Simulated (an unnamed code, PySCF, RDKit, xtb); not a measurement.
# Which structure has the formula C2H3?

Only the formula C2H3 is given (odd number of electrons). Aim: find the structure of lowest free energy at 298.15 K, then its properties.

The funnel: GFN2-xTB relaxations, single points with a density functional, relaxations at PBE0-D3(BJ)/def2-SVP, harmonic vibrations, and a last energy at a higher level. All values are calculated.

6 further runs of the same task are left out: 6 set aside as unsound or not needed.

### 1 Candidates

A program enumerates the bonding patterns with one Lewis structure each (two rings at most, one unusual centre or charged pair), with their diastereomers. O–O, O–halogen and N–halogen bonds and N–N–N chains are not drawn. That gives 1 candidate.

```
label  SMILES     spin
 c597  [CH]=C  doublet
```

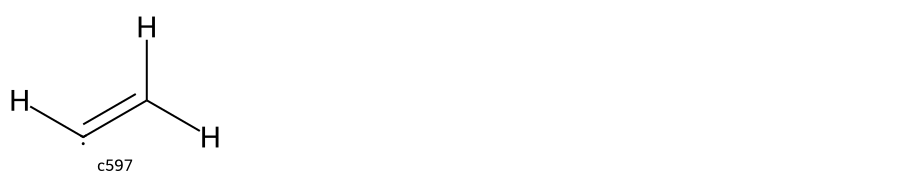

Structural formulas of the candidates.

Candidates are built by distance geometry, with a force field where one applies, in up to four conformers (letters a to d). 6 starts with atoms placed at random are added, to find patterns that the rules miss.

### 2 Cheap relaxation of all starts

All 8 starts are relaxed the same way. One of them, c363 (atoms placed at random), in full:

Contents of start.xyz:

```xyz
5
c363
C     -1.907690    -0.167310     0.126710
C     -0.426640     0.611130    -0.081470
H     -0.804720    -0.516090    -0.852020
H      0.154240     0.577870     0.965680
H      0.009020    -0.565820     0.623770
```

Command:

```console
xtb start.xyz --gfn 2 --opt --uhf 1
```

Standard output (excerpt; [...] marks lines left out):

```text
* xtb version 6.7.1
[...]
          :  # basis functions                  11          :
[...]
          :  # electrons                        11          :
[...]
          :  Hamiltonian                  GFN2-xTB          :
[...]
          :  net charge                          0          :
          :  unpaired electrons                  1          :
[...]
   *** convergence criteria satisfied after 14 iterations ***
[...]
   *** GEOMETRY OPTIMIZATION CONVERGED AFTER 21 ITERATIONS ***
[...]
   *** convergence criteria satisfied after 3 iterations ***
[...]
         ::                     SUMMARY                     ::
         :::::::::::::::::::::::::::::::::::::::::::::::::::::
         :: total energy              -5.584890705617 Eh    ::
         :: gradient norm              0.000727798028 Eh/a0 ::
         :: HOMO-LUMO gap              0.000525806103 eV    ::
         ::.................................................::
         :: SCC energy                -5.656964243500 Eh    ::
         :: -> isotropic ES           -0.012213887316 Eh    ::
         :: -> anisotropic ES         -0.000318047363 Eh    ::
         :: -> anisotropic XC          0.005606597472 Eh    ::
         :: -> dispersion             -0.001026390738 Eh    ::
         :: repulsion energy           0.072073537882 Eh    ::
         :: add. restraining           0.000000000000 Eh    ::
         :: total charge               0.000000000000 e     ::
         :::::::::::::::::::::::::::::::::::::::::::::::::::::
[...]
         6        0.5025           -0.3161980              -8.6042 (HOMO)
         7        0.4975           -0.3161787              -8.6037 (LUMO)
[...]
     #   Z          covCN         q      C6AA      α(0)
     1   6 C        0.979    -0.184    42.026    10.888
     2   6 C        3.751    -0.067    21.840     6.665
     3   1 H        0.924     0.084     1.941     2.179
     4   1 H        0.924     0.083     1.946     2.182
     5   1 H        0.924     0.084     1.943     2.180
[...]
     #   Z sym  total        # sym  WBO       # sym  WBO       # sym  WBO
 ---------------------------------------------------------------------------
     1   6 C    1.397 --     2 C    1.253
     2   6 C    3.987 --     1 C    1.253     4 H    0.912     3 H    0.911
                             5 H    0.911
     3   1 H    0.963 --     2 C    0.911
     4   1 H    0.963 --     2 C    0.912
     5   1 H    0.963 --     2 C    0.911
 ---------------------------------------------------------------------------
[...]
molecular dipole:
                 x           y           z       tot (Debye)
 q only:        0.673      -0.016      -0.122
   full:        1.172      -0.028      -0.212       3.027
molecular quadrupole (traceless):
[...]
          | TOTAL ENERGY               -5.584890705617 Eh   |
          | GRADIENT NORM               0.000727798028 Eh/α |
          | HOMO-LUMO GAP               0.000525806103 eV   |
           -------------------------------------------------
[...]
```

### 3 The minima found

8 of the 8 relaxations converged; 6 ended on a minimum already found. 2 distinct structures remain:

```
label             start  SMILES after     spin  energy (kcal/mol)
c597b  drawn and random        [CH]=C  doublet                0.0
 c087            random          [C]C  doublet               48.7
```

GFN2-xTB has no spin polarisation, so it can't rank spin states and is rough for open shells.

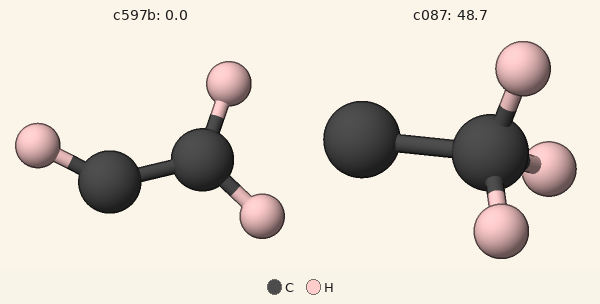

The 2 lowest minima that did not fall apart, with their GFN2-xTB energies in kcal/mol.

### 4 Single points on the low minima

A choice of the minima (the low ones first, few conformers of a pattern, up to a cap) and the lowest that fell apart get a single point at r2SCAN-D4/def2-SVP on the tight-binding geometry, and one at HF/STO-3G for comparison. The first, c597b:

Contents of input.yaml:

```yaml
basis:
  gaussian:
    orbitals: def2-SVP
crystal:
  periodic: [false, false, false]
  atoms:
    - {symbol: C, position_ang: [-0.332777, -0.477933, 1.174151]}
    - {symbol: C, position_ang: [0.124168, -1.179242, 0.195535]}
    - {symbol: H, position_ang: [0.029735, 0.109803, 1.984915]}
    - {symbol: H, position_ang: [1.187878, -1.323246, -0.016490]}
    - {symbol: H, position_ang: [-0.527299, -1.687215, -0.503130]}
magnetization:
  spin_polarized: true
  initial_magnetization: 1
hamiltonian:
  xc: {name: r2SCAN}
  dispersion: d4
scf:
  lower_state_search: off
output: {orbitals: {seedname: orbitals}}
```

Command:

```console
dft run input.yaml --threads 1 --pin off --max-ram 2610MiB --events-out events.jsonl --progress --plain --runs-dir runs
```

Standard output (excerpt; [...] marks lines left out):

```text
Warning: RAYON_NUM_THREADS=1 ignored (pool sized by the plan → 1); use --threads N
Functional definition: r2SCAN
  name "r2SCAN"
[...]
490 factors; their error is unknown
[...]
mean field -2116.80399322 eV, -77.7911119294 hartree, gradient 7.6e-6 eV, S^2 0.766906; 0 other end points of the search recorded, 0 dependent functions left out
reference -2116.80400038 eV, -77.7911121928 hartree; 8, 7 occupied and 35, 36 virtual orbitals, 490 factors
Total energy: -2116.81326337 eV, -77.7914526012 hartree
Checks for a lower state left out: stability, starts, cluster_reference, orbital_swaps, neighbouring_geometries, increment
```

Wall time 0.56 s (1 thread of Intel Xeon 6975P-C (Granite Rapids), shared host).

Relative energies in kcal/mol, each column from its lowest structure that stays in one piece:

```
label  SMILES     spin  GFN2-xTB  HF/STO-3G  r2SCAN-D4/def2-SVP
c597b  [CH]=C  doublet       0.0        0.0                 0.0
 c087    [C]C  doublet      48.7       37.5                53.3
```

### 5 Third filter: density-functional geometries

2 candidates are relaxed at PBE0-D3(BJ)/def2-SVP (chosen among the lowest in one piece). The first, c597b:

Contents of input.yaml:

```yaml
crystal:
  periodic: [false, false, false]
  atoms:
    - {symbol: C, position_ang: [-0.332777, -0.477933, 1.174151]}
    - {symbol: C, position_ang: [0.124168, -1.179242, 0.195535]}
    - {symbol: H, position_ang: [0.029735, 0.109803, 1.984915]}
    - {symbol: H, position_ang: [1.187878, -1.323246, -0.016490]}
    - {symbol: H, position_ang: [-0.527299, -1.687215, -0.503130]}
basis:
  gaussian:
    orbitals: def2-SVP
hamiltonian:
  xc: pbe0
  dispersion: d3bj
magnetization:
  spin_polarized: true
  initial_magnetization: 1
relax:
  f_tol: 0.003
```

Command:

```console
dft run input.yaml --threads 1 --pin off --max-ram 2610MiB --events-out events.jsonl --progress --plain --runs-dir runs
```

Standard output (excerpt; [...] marks lines left out):

```text
Warning: RAYON_NUM_THREADS=1 ignored (pool sized by the plan → 1); use --threads N
[...]
Functional definition: PBE0
  name "PBE0"
[...]
493 factors; integrals over basis functions are off by at most 3.9e-4 eV
[...]
mean field -2115.46501790 eV, -77.7419054942 hartree, gradient 1.7e-5 eV, S^2 0.764463; 0 other end points of the search recorded, 0 dependent functions left out
[...]
reference -2115.46503515 eV, -77.7419061282 hartree; 8, 7 occupied and 35, 36 virtual orbitals, 493 factors
relax step   1: F+E_penalty+E_count = -2115.50524037 eV  Δ(F+E_penalty+E_count) = +0.000e0 eV  max|allowed force component| = 9.360e-1 eV/Å  Δτ_max = 0.0000 Å  (27 SCF iters, accepted)
[...]
relax step   5: F+E_penalty+E_count = -2115.54550786 eV  Δ(F+E_penalty+E_count) = +2.103e-5 eV  max|allowed force component| = 4.090e-2 eV/Å  Δτ_max = 0.0043 Å  (24 SCF iters, rejected (line search))
[...]
relax step   6: F+E_penalty+E_count = -2115.54556203 eV  Δ(F+E_penalty+E_count) = -3.313e-5 eV  max|allowed force component| = 2.524e-3 eV/Å  Δτ_max = 0.0020 Å  (22 SCF iters, accepted)
493 factors; integrals over basis functions are off by at most 4.2e-4 eV
mean field -2115.50541306 eV, -77.7433899889 hartree, gradient 3.6e-5 eV, S^2 0.766653; 1 other end points of the search recorded, 0 dependent functions left out
[...]
reference -2115.50543043 eV, -77.7433906271 hartree; 8, 7 occupied and 35, 36 virtual orbitals, 493 factors
Total energy: -2115.54557939 eV, -77.7448660744 hartree
Atom 0 at    -0.344399    -0.475422     1.176627 Å, force    -0.000799    -0.002524     0.000744 eV/Å
Atom 1 at     0.119473    -1.190079     0.180180 Å, force     0.000332     0.000841    -0.000606 eV/Å
Atom 2 at     0.050162     0.120360     2.000217 Å, force     0.000632     0.001683    -0.000256 eV/Å
Atom 3 at     1.200854    -1.308181     0.004197 Å, force    -0.000468    -0.000511     0.000361 eV/Å
Atom 4 at    -0.544385    -1.704511    -0.526240 Å, force     0.000303     0.000512    -0.000243 eV/Å
Dipole moment:     0.140314    -0.003848    -0.006638 e Å
```

Wall time 3.6 s (1 thread of Intel Xeon 6975P-C (Granite Rapids), shared host).

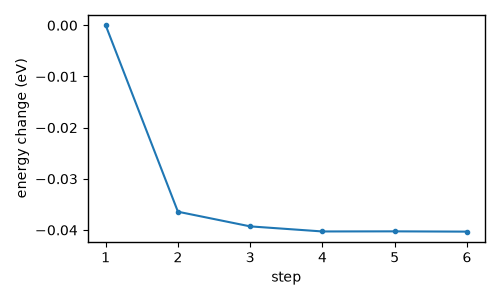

Energy along the run, all evaluated steps.

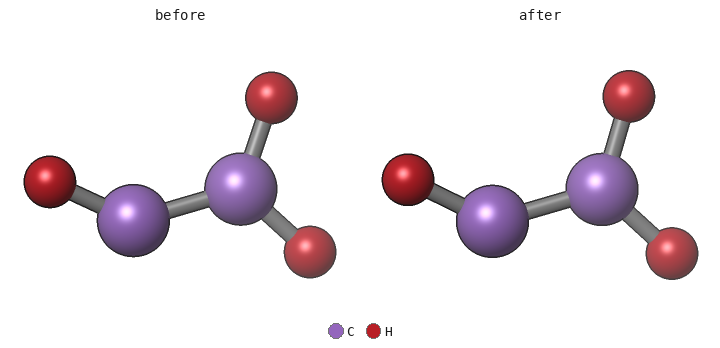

Before and after, at one scale.

After the run. Bond lengths: C1–C2 1.311 Å, C1–H3 1.090 Å, C2–H4 1.102 Å, C2–H5 1.097 Å. Angles: C1–C2–H4 121.8°, C1–C2–H5 122.1°, C2–C1–H3 138.1°, H4–C2–H5 116.1°.

### 6 Ranking at PBE0-D3(BJ)/def2-SVP

```
label     spin  r2SCAN-D4/def2-SVP (kcal/mol)  PBE0-D3(BJ)/def2-SVP, relaxed (kcal/mol)   time
c597b  doublet                            0.0                                       0.0  3.6 s
 c087  doublet                           53.3                                      50.3   11 s
```

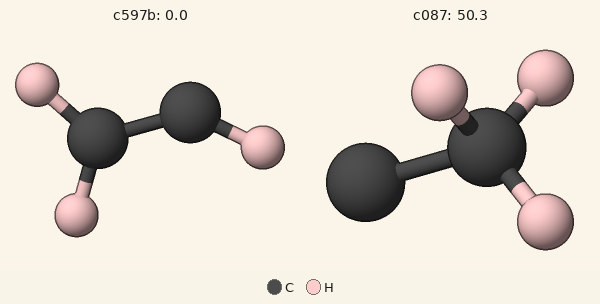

The relaxed structures, with energies at PBE0-D3(BJ)/def2-SVP in kcal/mol.

### 7 Vibrations and thermal terms

The lowest few in one piece go on as finalists. Harmonic vibrations at PBE0-D3(BJ)/def2-SVP test each finalist and give the zero-point energy and the thermal terms. The first, c597b:

Contents of input.yaml:

```yaml
crystal:
  periodic: [false, false, false]
  atoms:
    - {symbol: C, position_ang: [-0.344399, -0.475422, 1.176627]}
    - {symbol: C, position_ang: [0.119473, -1.190079, 0.180180]}
    - {symbol: H, position_ang: [0.050162, 0.120360, 2.000217]}
    - {symbol: H, position_ang: [1.200854, -1.308181, 0.004197]}
    - {symbol: H, position_ang: [-0.544385, -1.704511, -0.526240]}
basis:
  gaussian:
    orbitals: def2-SVP
total_charge: 0
magnetization:
  spin_polarized: true
  initial_magnetization: 1
hamiltonian:
  xc: {name: PBE0}
  dispersion: d3bj
scf:
  lower_state_search: off
phonons: {}
```

Command:

```console
dft run input.yaml --threads 1 --pin off --max-ram 2610MiB --events-out events.jsonl --progress --plain --runs-dir runs
```

Standard output (excerpt; [...] marks lines left out):

```text
Warning: RAYON_NUM_THREADS=1 ignored (pool sized by the plan → 1); use --threads N
[... 2 set-up lines as earlier in the session ...]
[...]
494 factors; integrals over basis functions are off by at most 4.3e-4 eV
[...]
mean field -2115.50541356 eV, -77.7433900074 hartree, gradient 4.5e-6 eV, S^2 0.766653; 0 other end points of the search recorded, 0 dependent functions left out
[...]
reference -2115.50543093 eV, -77.7433906454 hartree; 8, 7 occupied and 35, 36 virtual orbitals, 494 factors
[...]
494 factors; integrals over basis functions are off by at most 4.3e-4 eV
mean field -2115.50534838 eV, -77.7433876121 hartree, gradient 1.5e-6 eV, S^2 0.766547; 0 other end points of the search recorded, 0 dependent functions left out
[...]
reference -2115.50536574 eV, -77.7433882500 hartree; 8, 7 occupied and 35, 36 virtual orbitals, 494 factors
[...]
494 factors; integrals over basis functions are off by at most 4.3e-4 eV
[...]
mean field -2115.50536682 eV, -77.7433882896 hartree, gradient 1.9e-6 eV, S^2 0.766658; 0 other end points of the search recorded, 0 dependent functions left out
[...]
reference -2115.50538419 eV, -77.7433889278 hartree; 8, 7 occupied and 35, 36 virtual orbitals, 494 factors
Total energy: -2115.54557989 eV, -77.7448660927 hartree
Atom 0 at    -0.344399    -0.475422     1.176627 Å, force    -0.000811    -0.002501     0.000772 eV/Å
Atom 1 at     0.119473    -1.190079     0.180180 Å, force     0.000325     0.000826    -0.000630 eV/Å
Atom 2 at     0.050162     0.120360     2.000217 Å, force     0.000635     0.001678    -0.000260 eV/Å
Atom 3 at     1.200854    -1.308181     0.004197 Å, force    -0.000451    -0.000514     0.000361 eV/Å
Atom 4 at    -0.544385    -1.704511    -0.526240 Å, force     0.000303     0.000510    -0.000243 eV/Å
Dipole moment:     0.140314    -0.003847    -0.006638 e Å
Vibrations: 702.22 838.86 916.15 1031.33 1360.25 1680.69 3086.13 3190.20 3275.88 cm⁻¹, zero-point energy 0.996939 eV
Checks for a lower state left out: stability, starts, cluster_reference, orbital_swaps, neighbouring_geometries, increment
```

It took 11 s on 1 thread of Intel Xeon 6975P-C (Granite Rapids), shared host.

### 8 Thermal terms of the finalists

At 298.15 K and 1 atm, ideal gas, rigid rotor and harmonic oscillator:

```
label  SMILES     spin  point group  lowest mode (cm⁻¹)  zero-point (kcal/mol)  G − E (kcal/mol)
c597b  [CH]=C  doublet           Cs                 702                   23.0               8.9
 c087    [C]C  doublet           Cs                 440                   22.0               7.7
```

### 9 The final energy

Single points at CCSD(T)/def2-TZVPP on the refined geometries decide the order.

c597b, CCSD(T)/def2-TZVPP:

Edit input.yaml of step 7 so:

```diff
@@ -9,13 +9,5 @@
 basis:
-  gaussian:
-    orbitals: def2-SVP
-total_charge: 0
-magnetization:
-  spin_polarized: true
-  initial_magnetization: 1
-hamiltonian:
-  xc: {name: PBE0}
-  dispersion: d3bj
-scf:
-  lower_state_search: off
-phonons: {}
+  gaussian: {orbitals: def2-TZVPP}
+magnetization: {spin_polarized: true, initial_magnetization: 1}
+correlation: {method: ccsd_t, frozen_orbitals: {C: 1, H: 0}}
+scf: {omitted_lower_state_checks: [cluster_reference]}
```

Command:

```console
dft run input.yaml --threads 1 --pin off --max-ram 2610MiB --events-out events.jsonl --progress --plain --runs-dir runs
```

Standard output (excerpt; [...] marks lines left out):

```text
Warning: RAYON_NUM_THREADS=1 ignored (pool sized by the plan → 1); use --threads N
Functional definition: HF
  name "HF"
[...]
610 factors; integrals over basis functions are off by at most 8.6e-4 eV
[...]
mean field -2106.75244455 eV, -77.4217243292 hartree, gradient 3.5e-6 eV, S^2 0.952894; 0 other end points of the search recorded, 0 dependent functions left out
2 core orbitals not correlated: weight in the atoms' cores, before any rotation towards them, 1.000 or more for the frozen orbitals, at most 0.000 for the correlated occupied ones
reference -2106.75244455 eV, -77.4217243292 hartree; 6, 5 occupied and 96, 97 virtual orbitals, 610 factors
second order -7.71853688 eV of doubles, -0.00000000 eV of singles
cycle   1  -8.17998538 eV  change   -4.6e-1 eV  update   7.9e-2
[...]
cycle  12  -8.65347231 eV  change    8.5e-6 eV  update   7.6e-6
perturbative correction -0.37158885 eV, -0.0136556383 hartree
Total energy: -2115.77750571 eV, -77.7533892095 hartree
Checks for a lower state left out: cluster_reference
```

It took 6.9 s on 1 thread of Intel Xeon 6975P-C (Granite Rapids), shared host; peak memory 0.8 GiB.

### 10 c087 at CCSD(T)/def2-TZVPP

Contents of input.yaml:

```yaml
crystal:
  periodic: [false, false, false]
  atoms:
    - {symbol: C, position_ang: [-0.293271, -0.417953, 0.557540]}
    - {symbol: C, position_ang: [-0.596476, 0.835250, -0.063560]}
    - {symbol: H, position_ang: [-0.292033, 0.069326, 1.573849]}
    - {symbol: H, position_ang: [-1.079073, -1.198678, 0.582552]}
    - {symbol: H, position_ang: [0.717322, -0.848395, 0.412399]}
basis:
  gaussian:
    orbitals: def2-TZVPP
correlation:
  method: ccsd_t
  frozen_orbitals: {C: 1, H: 0}
magnetization:
  spin_polarized: true
  initial_magnetization: 1
scf:
  omitted_lower_state_checks: [cluster_reference]
```

Command:

```console
dft run input.yaml --threads 1 --pin off --max-ram 2610MiB --events-out events.jsonl --progress --plain --runs-dir runs
```

Standard output (excerpt; [...] marks lines left out):

```text
Warning: RAYON_NUM_THREADS=1 ignored (pool sized by the plan → 1); use --threads N
[... 2 set-up lines as earlier in the session ...]
[...]
608 factors; integrals over basis functions are off by at most 1.1e-3 eV
[...]
mean field -2104.87514201 eV, -77.3527347332 hartree, gradient 4.6e-6 eV, S^2 0.836802; 8 other end points of the search recorded, 0 dependent functions left out
2 core orbitals not correlated: weight in the atoms' cores, before any rotation towards them, 1.000 or more for the frozen orbitals, at most 0.000 for the correlated occupied ones
reference -2104.87514201 eV, -77.3527347332 hartree; 6, 5 occupied and 96, 97 virtual orbitals, 608 factors
second order -7.51119565 eV of doubles, -0.00000000 eV of singles
cycle   1  -8.08938993 eV  change   -5.8e-1 eV  update   6.9e-2
[...]
cycle  14  -8.46876583 eV  change    9.8e-6 eV  update   9.9e-6
perturbative correction -0.32182428 eV, -0.0118268241 hartree
Total energy: -2113.66573212 eV, -77.6757829614 hartree
Checks for a lower state left out: cluster_reference
```

Run time: 8.4 s. Hardware: 1 thread of Intel Xeon 6975P-C (Granite Rapids), shared host; peak memory 0.8 GiB.

### 11 Putting it together

Energies in kcal/mol from c597b; G adds the thermal terms to the CCSD(T)/def2-TZVPP energy. The columns left of the relaxed level are at the tight-binding geometries.

```
label  SMILES     spin  GFN2-xTB  HF/STO-3G  r2SCAN-D4/def2-SVP  PBE0-D3(BJ)/def2-SVP  HF/def2-TZVPP  MP2/def2-TZVPP  CCSD(T)/def2-TZVPP     G  share at equilibrium     T1
c597b  [CH]=C  doublet       0.0        0.0                 0.0                   0.0            0.0             0.0                 0.0   0.0               100.0 %  0.044
 c087    [C]C  doublet      48.7       37.5                53.3                  50.3           43.3            48.1                48.7  47.5               < 0.1 %  0.036
```

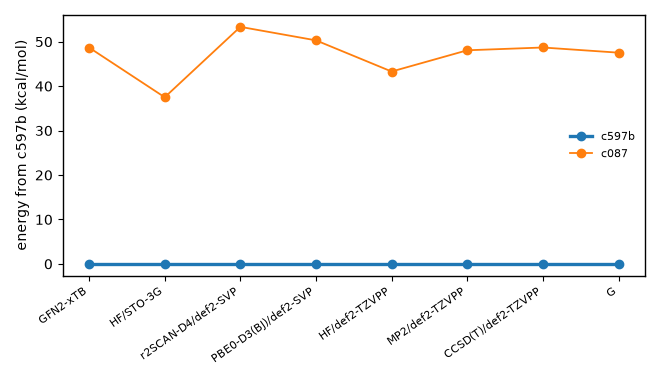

The finalists at each level, measured from c597b.

Lowest found: c597b, `[CH]=C`, a doublet of point group Cs. Bond lengths: C1–C2 1.311 Å, C1–H3 1.090 Å, C2–H4 1.102 Å, C2–H5 1.097 Å. Angles: C1–C2–H4 121.8°, C1–C2–H5 122.1°, C2–C1–H3 138.1°, H4–C2–H5 116.1°.

```xyz
5

C    -0.3444   -0.4754    1.1766
C     0.1195   -1.1901    0.1802
H     0.0502    0.1204    2.0002
H     1.2009   -1.3082    0.0042
H    -0.5444   -1.7045   -0.5262
```

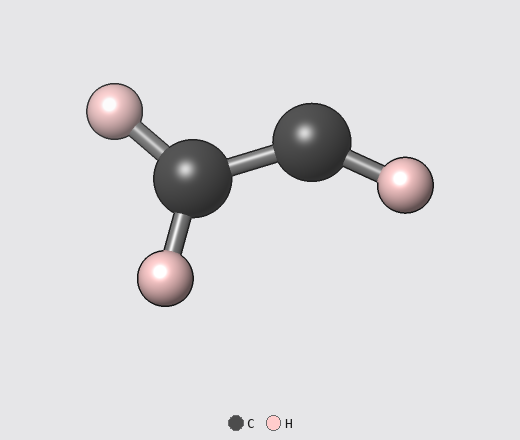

The lowest structure found, seen from a chosen angle (carbon dark grey, hydrogen pink).

### 12 Density, orbitals and dipole (PBE0/def2-TZVPD)

Contents of input.yaml:

```yaml
crystal:
  periodic: [false, false, false]
  atoms:
    - {symbol: C, position_ang: [-0.344399, -0.475422, 1.176627]}
    - {symbol: C, position_ang: [0.119473, -1.190079, 0.180180]}
    - {symbol: H, position_ang: [0.050162, 0.120360, 2.000217]}
    - {symbol: H, position_ang: [1.200854, -1.308181, 0.004197]}
    - {symbol: H, position_ang: [-0.544385, -1.704511, -0.526240]}
basis:
  gaussian:
    orbitals: def2-TZVPD
magnetization:
  spin_polarized: true
  initial_magnetization: 1
hamiltonian:
  xc: {name: PBE0}
output: {forces: true, orbitals: {seedname: orbitals}}
```

Command:

```console
dft run input.yaml --threads 1 --pin off --max-ram 2610MiB --events-out events.jsonl --progress --plain --runs-dir runs
```

Standard output (excerpt; [...] marks lines left out):

```text
Warning: RAYON_NUM_THREADS=1 ignored (pool sized by the plan → 1); use --threads N
[... 2 set-up lines as earlier in the session ...]
[...]
501 factors; their error is unknown
[...]
mean field -2117.85394571 eV, -77.8296969718 hartree, gradient 2.2e-5 eV, S^2 0.765137; 0 other end points of the search recorded, 0 dependent functions left out
[...]
reference -2117.85397150 eV, -77.8296979196 hartree; 8, 7 occupied and 93, 94 virtual orbitals, 501 factors
Total energy: -2117.85397150 eV, -77.8296979196 hartree
Atom 0 at    -0.344399    -0.475422     1.176627 Å, force     0.346360    -0.145179    -0.200687 eV/Å
Atom 1 at     0.119473    -1.190079     0.180180 Å, force    -0.112661     0.130352     0.180319 eV/Å
Atom 2 at     0.050162     0.120360     2.000217 Å, force    -0.124791    -0.194109    -0.270844 eV/Å
Atom 3 at     1.200854    -1.308181     0.004197 Å, force    -0.308660     0.043315     0.064558 eV/Å
Atom 4 at    -0.544385    -1.704511    -0.526240 Å, force     0.199753     0.165621     0.226654 eV/Å
Dipole moment:     0.141422    -0.008949    -0.013726 e Å
```

Wall time 1.2 s (1 thread of Intel Xeon 6975P-C (Granite Rapids), shared host).

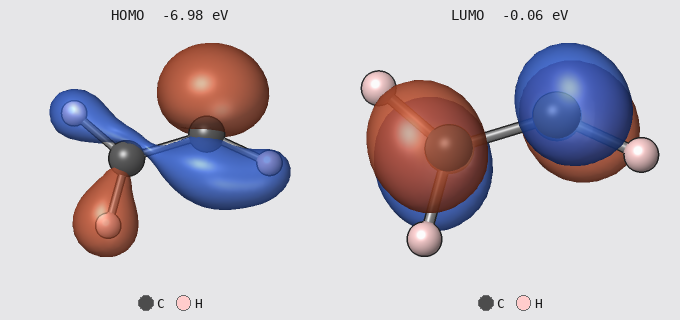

Frontier orbitals of this run (spin up), surfaces at ±0.2 Å^-3/2.

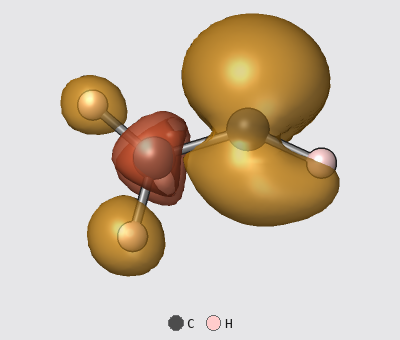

Spin density, surfaces at ±0.03 e/Å³.

[end of part 1 of 2]
